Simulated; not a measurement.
**B4H3 (doublet): density, localisation and related maps**

```xyz
7

B     0.7282   -0.1062   -0.7139
B     0.9960    1.0902    0.1849
B    -0.4133    0.0603    0.4053
B    -0.3344   -1.1869   -0.8332
H     1.3389    2.0376    0.7842
H    -1.2513    0.1824    1.2270
H    -1.0641   -2.0774   -1.0543
```

Geometry: B3LYP-D4/def2-TZVP.

Level of theory: UKS PBE0-D4/def2-TZVP.

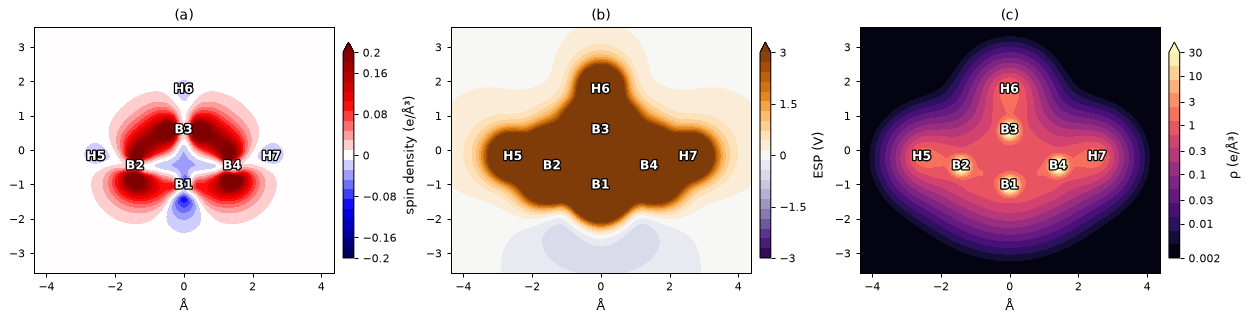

Figure 1. (a) spin density; (b) electrostatic potential; (c) total electron density on the molecular plane.

> Interpret the plot.

The plane passes through B and H nuclei.
B–B (1.52 Å): ρ is about 1.2 e/Å³ halfway.
B–H (1.17 Å): ρ at the midpoint is about 1.3 e/Å³.
B–B (1.61 Å): ρ at the midpoint is about 0.96 e/Å³.
B–B (1.76 Å): ρ at the midpoint is about 0.89 e/Å³.
The unpaired spin (1 electron) lies mostly on B2 (about 0.3), B4 (about 0.3) and B3 (about 0.3), in electrons by Hirshfeld's partition.
In this plane, outside the dense part of the molecule, the potential is most negative (−0.6 V) near H5 and H7.

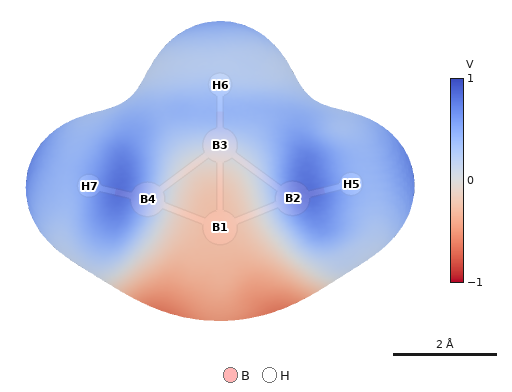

Figure 2. The molecular electrostatic potential painted on the density surface at 0.002 e/bohr³, seen across its widest extent; red is negative and blue positive.

> Where is the surface potential most negative and most positive?

The most negative region (about −0.6 V) lies over H5, the most positive (about +0.8 V) over B2 and B4.

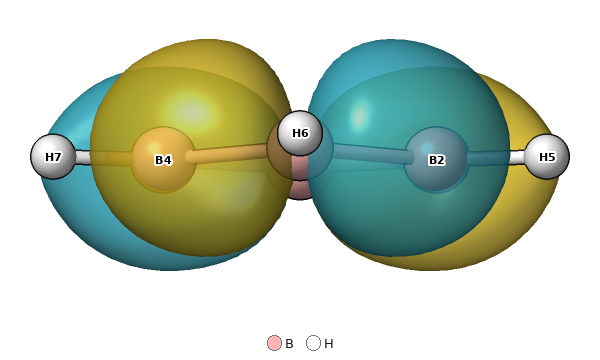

Figure 3. The LUMO (β) at ±0.1 Å⁻³ᐟ² (yellow and cyan are the two phases), seen from one side.

> What is the character of this orbital?

By Hirshfeld shares it lies mainly on B3 (about 25 %), B2 (about 25 %), B4 (about 25 %) and B1 (about 15 %); it is symmetric in the molecular plane (an in-plane orbital: σ, lone-pair or in-plane π type). Its energy is −4.26 eV.

Run time: the PBE0-D4/def2-TZVP single point behind this (7 atoms in its input) took 2 s on 4 threads of Arm Neoverse V1. Launch command: `dft run in.yaml --threads 4 --pin off --events-out ev --progress --plain --max-ram 3916MiB`. The host was shared, and the program was a development build.
